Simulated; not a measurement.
# ClH4PSi: what the fields show

The calculation's input:

```
crystal:
  periodic: [false, false, false]
  atoms:
    - {symbol: P, position_ang: [-1.489501, 0.145015, -0.279860]}
    - {symbol: Si, position_ang: [0.627878, -0.034864, 0.444640]}
    - {symbol: Cl, position_ang: [0.826479, -1.849760, 1.394309]}
    - {symbol: H, position_ang: [-1.259124, -0.706526, -1.393657]}
    - {symbol: H, position_ang: [-1.183519, 1.325874, -1.013663]}
    - {symbol: H, position_ang: [0.890878, 1.039424, 1.432668]}
    - {symbol: H, position_ang: [1.648110, 0.012836, -0.630138]}
basis:
  gaussian: {orbitals: def2-TZVPP}
hamiltonian: {xc: pbe0, dispersion: d4}
output: {orbitals: {seedname: orbitals}}
```

Run with:

```sh
dft run in.yaml --threads 2 --pin off --events-out ev --progress --plain --max-ram 4352MiB
```

Geometry: PBE0-D4/def2-TZVP.

Method: RKS PBE0-D4/def2-TZVPP.

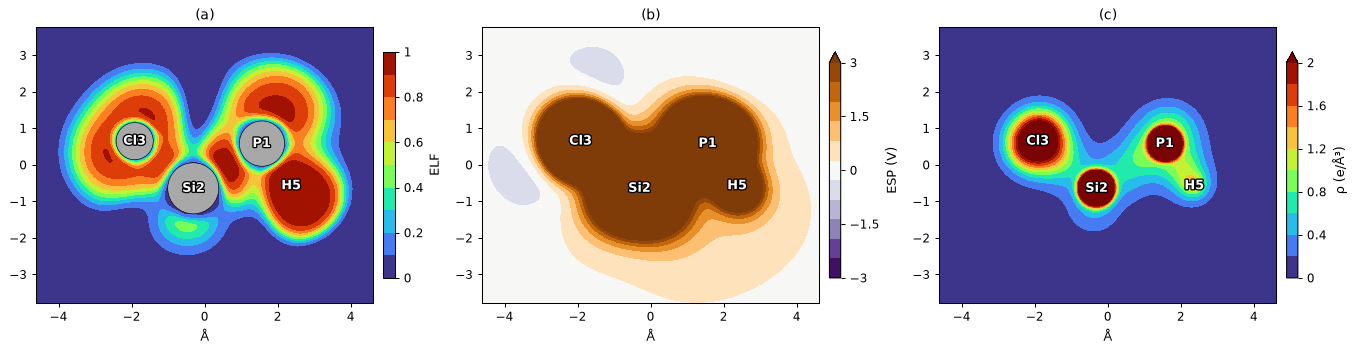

Figure 1. (a) electron localisation function; (b) electrostatic potential; (c) total electron density on the plane of atoms P1, Si2 and Cl3. Grey discs cover the atomic cores in the ELF map.

> What do the fields say about this system?

- The plane passes through P, Si, Cl and H nuclei.
- Si–Cl (2.06 Å): ρ is about 0.9 e/Å³ halfway; the ELF peaks at about 0.85 between the atoms; a polar covalent bond.
- Si–P (2.25 Å): the density is about 0.74 e/Å³ at the midpoint; the ELF peaks at about 0.95 between the atoms, as expected for localised, covalent bonding.
- P–H (1.42 Å): ρ is about 1.1 e/Å³ halfway; the ELF climbs to about 1 towards the hydrogen, as it does in any bond to H.
- The ELF also peaks beside Cl3 and P1, away from the bonds: lone-pair regions.
- In this plane, outside the dense part of the molecule, the potential is most negative (−0.4 V) near Cl3.

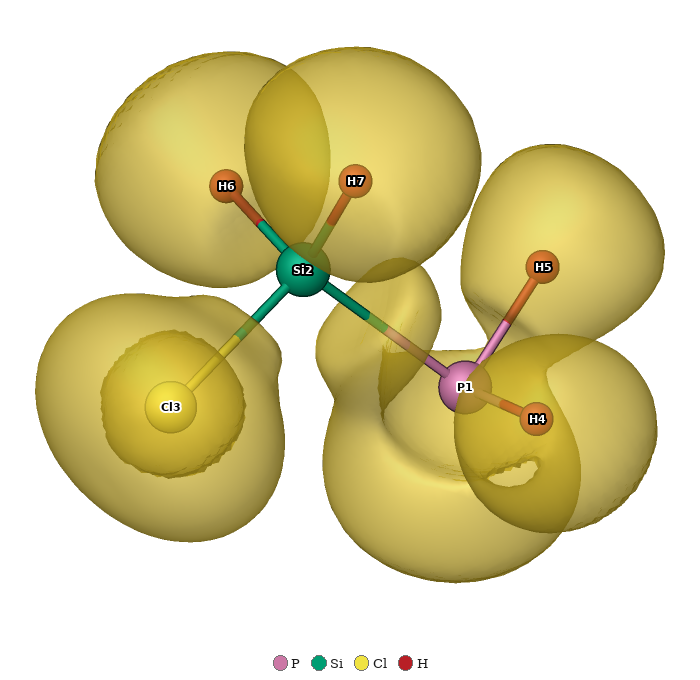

Figure 2. Isosurface of the ELF at 0.75 (yellow), seen at a tilt. Core shells and regions of very low density are left out.

> Where are the electrons localised?

The ELF exceeds this value in two regions around hydrogen nuclei, one region on Cl in which the atom's valence shell and bonds are merged and one joined region spread over several atoms (H, P), in which their bonds and any lone pairs are merged.

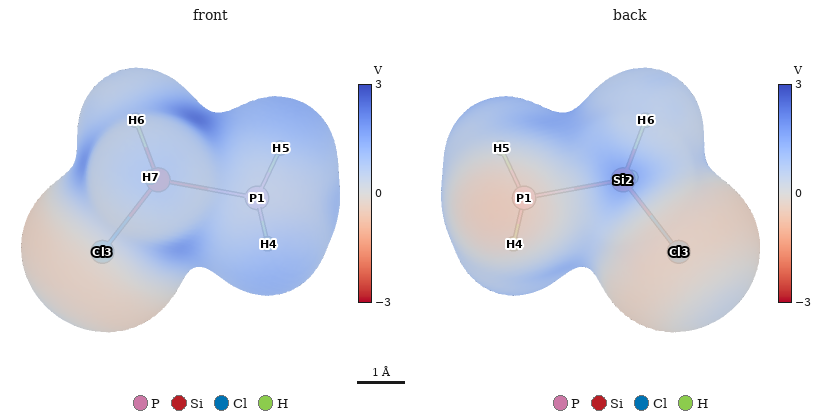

Figure 3. The molecular electrostatic potential painted on the density surface at 0.004 e/bohr³, seen from the front and from behind; the colour scale runs from red (negative) to blue (positive).

> Describe the electrostatic potential map.

The most negative region (about −0.5 V) lies over P1, the most positive (about +2.2 V) over Si2. Cl3 shows a σ-hole: about +0.4 V at the tip opposite its bond, against about −0.3 V on its flanks.

The PBE0-D4/def2-TZVPP single point behind this (7 atoms in its input) took 2.8 s on 2 threads of Arm Neoverse V1. The host was shared, so the time is rough. The program was a development build.
